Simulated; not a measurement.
C₄H₁₁P (SMILES CCP(C)C)

The calculation's input:

```
crystal:
  periodic: [false, false, false]
  atoms:
    - {symbol: C, position_ang: [-0.854522, -1.052154, -0.696207]}
    - {symbol: C, position_ang: [-0.890479, 0.403863, -0.240568]}
    - {symbol: C, position_ang: [-0.339971, 2.499961, 1.564034]}
    - {symbol: C, position_ang: [1.545099, 0.431817, 1.225370]}
    - {symbol: P, position_ang: [-0.277127, 0.647216, 1.505730]}
    - {symbol: H, position_ang: [-1.432922, -1.697880, -0.015957]}
    - {symbol: H, position_ang: [-1.277310, -1.164073, -1.707557]}
    - {symbol: H, position_ang: [0.175397, -1.443360, -0.728411]}
    - {symbol: H, position_ang: [-1.929427, 0.779836, -0.258859]}
    - {symbol: H, position_ang: [-0.309833, 1.047096, -0.929408]}
    - {symbol: H, position_ang: [0.136855, 2.857615, 2.490195]}
    - {symbol: H, position_ang: [-1.389567, 2.833584, 1.581463]}
    - {symbol: H, position_ang: [0.166512, 2.967048, 0.701385]}
    - {symbol: H, position_ang: [1.913952, 1.030365, 0.373786]}
    - {symbol: H, position_ang: [2.091735, 0.733560, 2.132912]}
    - {symbol: H, position_ang: [1.777148, -0.628833, 1.042257]}
basis:
  gaussian:
    orbitals: def2-SVPD
hamiltonian:
  xc: pbe0
output: {forces: true, orbitals: {seedname: orbitals}}
```

Command:

```sh
dft run input.yaml --threads 2 --pin off --max-ram 4350MiB --events-out events.jsonl --progress --plain --runs-dir runs
```

Geometry: r2SCAN-D4/def2-SVP.

These are results of isolated molecule in a Gaussian basis; Kohn-Sham density functional theory, functional PBE0, not measurements.

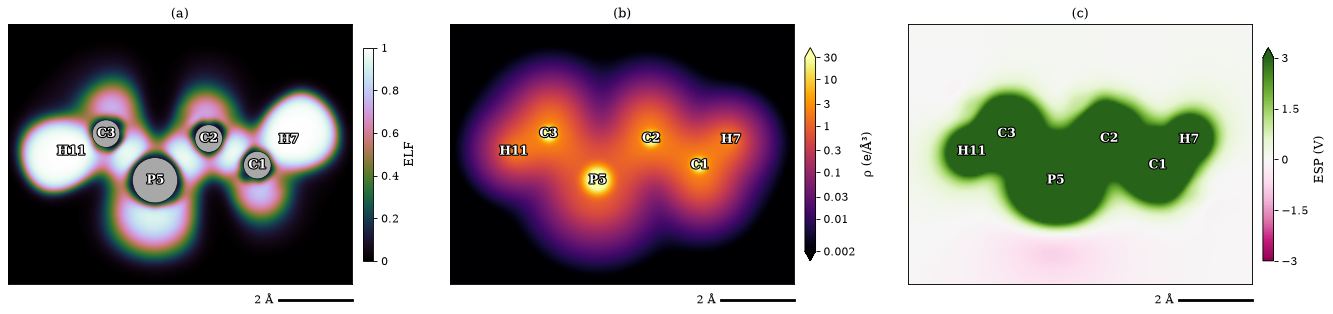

Figure 1. (a) electron localisation function; (b) electron density; (c) electrostatic potential on the plane of atoms C2, P5 and C3. Grey discs cover the atomic cores in the ELF map.

### Read the bonding off the picture.

The section cuts through C, P and H sites. C–C (1.53 Å): ρ is about 1.6 e/Å³ halfway; the ELF peaks at about 0.95 between the atoms: a covalent bond. C–P (1.85 Å): the density is about 1.1 e/Å³ at the midpoint; the ELF peaks at about 0.95 between the atoms (a covalent bond). C–H (1.10 Å): ρ is about 1.9 e/Å³ halfway; the ELF climbs to about 1 towards the hydrogen, as it does in any bond to H: a covalent bond by its length. The ELF also peaks beside P5, away from the bonds: lone-pair regions. In this plane, outside the dense part of the molecule, the potential is most negative (−0.8 V) near P5.

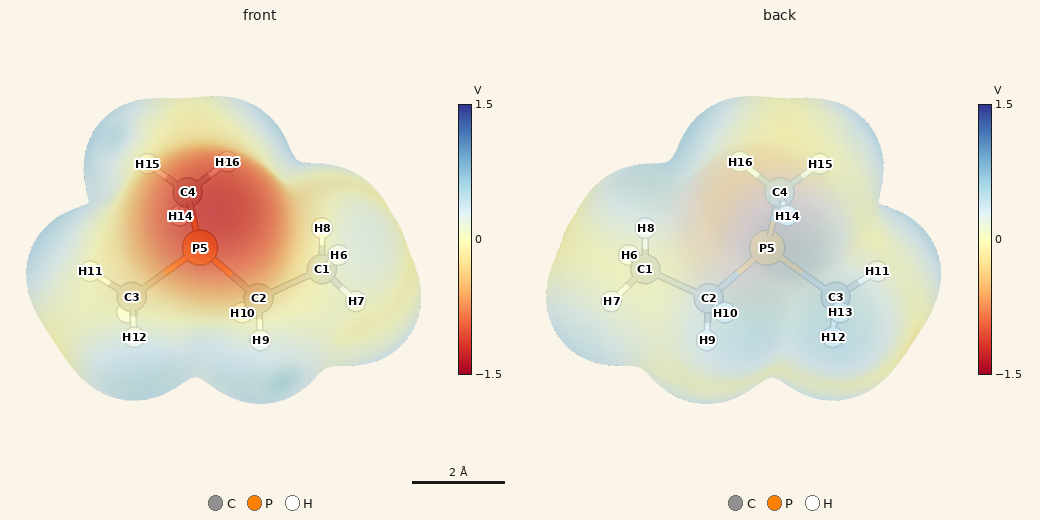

Figure 2. The molecular electrostatic potential painted on the density surface at 0.001 e/bohr³, seen from the front and from behind; red is negative and blue positive.

### Where is the surface potential most negative and most positive?

The most negative region (about −1.2 V, or −28 kcal/mol for a unit charge) lies over P5, the most positive (about +0.5 V, or +12 kcal/mol for a unit charge) over the H atoms.

### How polar is the molecule by this calculation?

Its dipole moment is 1.30 D.

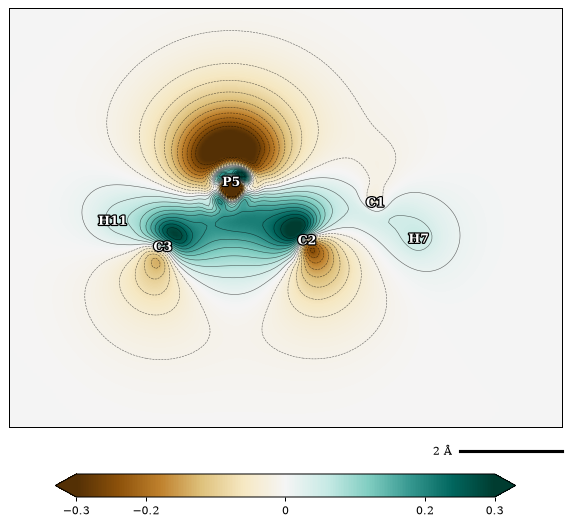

Figure 3. The HOMO on the plane of atoms C2, C1 and H7 (values in Å⁻³ᐟ²; the overall sign is arbitrary).

### What is the character of this orbital?

It lies mainly on P5 (about 70 %), C2 (about 5 %), C4 (about 5 %) and C3 (about 5 %); largely a lone pair of P5. Its energy is −6.35 eV.

Timing: the run behind this (16 atoms in its input) took 20 s on 2 threads of AMD EPYC (Zen 3). The host was shared, so the time is rough. The program was a development build.
